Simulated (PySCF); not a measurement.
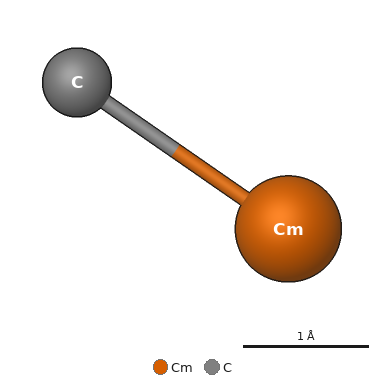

A diatomic species, drawn at its TPSSh/ANO-RCC-VDZP (UKS) bond length. The species is neutral and a spin multiplicity 11. Singly occupied orbitals: π↑↑↑ δ↑↑ φ↑↑ σ↑↑↑. Program: PySCF 2.14.0; spin-free X2C-1e, Gaussian nucleus.

Give the equilibrium distance, the harmonic wavenumber and the dissociation energy to ground-configuration atoms with HF/ANO-RCC-VDZP (ROHF); LC-wPBE/ANO-RCC-VDZP (UKS); MP2/ANO-RCC-VDZP (ROHF); PBE0/ANO-RCC-VDZP (UKS); PBEsol/ANO-RCC-VDZP (UKS); SCS-MP2/ANO-RCC-VDZP (ROHF); TPSSh/ANO-RCC-VDZP (UKS); r2SCAN/ANO-RCC-VDZP (UKS).

The species is CCm.

```csv
level,r_e (Å),ω_e (cm⁻¹),D_e (eV)
HF/ANO-RCC-VDZP (ROHF),2.078,753,1.43
LC-wPBE/ANO-RCC-VDZP (UKS),2.035,765,3.51
MP2/ANO-RCC-VDZP (ROHF),2.034,757,3.26
PBE0/ANO-RCC-VDZP (UKS),2.052,733,3.56
PBEsol/ANO-RCC-VDZP (UKS),2.059,693,4.44
SCS-MP2/ANO-RCC-VDZP (ROHF),2.048,743,2.75
TPSSh/ANO-RCC-VDZP (UKS),2.064,713,3.77
r2SCAN/ANO-RCC-VDZP (UKS),2.063,708,3.88
```
